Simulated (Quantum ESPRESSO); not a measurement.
# Electron bands of puckered SnTe, 1 layer

Puckered SnTe, 1 layer, a = 4.518 Å in the plane. The plot shows bands taken from a PBE calculation by Quantum ESPRESSO. Dots are the computed points. Zero is the top of the valence band.

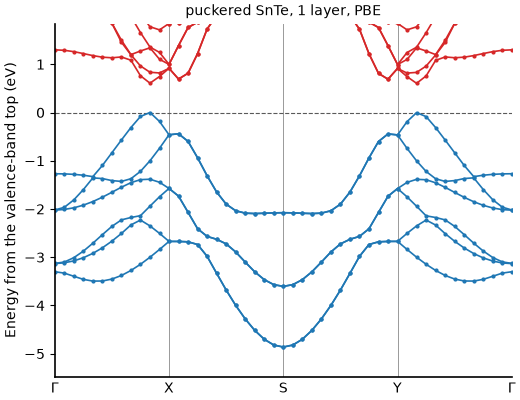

Along this path the valence-band top lies between X and Γ (about 17 % of the way from X) and the conduction-band bottom between Y and Γ (about 17 % of the way from Y). The gap is 0.60 eV, only 3 meV less than the smallest vertical one. Another maximum, between Y and Γ (about 17 % of the way from Y), lies only 3 meV lower. Another minimum, between X and Γ (about 17 % of the way from X), lies only 3 meV higher. The top valence bands (6 of them) reach down to −4.9 eV. Spin–orbit coupling is left out.

| point | highest filled (eV) | lowest empty (eV) | difference (eV) |
| --- | --- | --- | --- |
| Γ | −1.27 | 1.30 | 2.57 |
| X | −0.46 | 0.92 | 1.38 |
| S | −2.08 | 2.56 | 4.64 |
| Y | −0.46 | 0.91 | 1.38 |

Some of these levels lie outside the frame of the plot.

Measured cost of this study's runs, whether or not they are used above (Quantum ESPRESSO's pw.x, PBE, SnTe, 4 atoms, cutoff 40 Ry), all on 4 MPI ranks of Arm Neoverse V2, shared host:

| run | k-mesh | wall time |
| --- | --- | --- |
| SCF | 8×8×1 | 43 s |
| bands at fixed density | – | 53 s |

Each time is that of one step. Some steps read the files of earlier runs, which need not all be listed here.

[This study's Quantum ESPRESSO runs used version 7.5.]
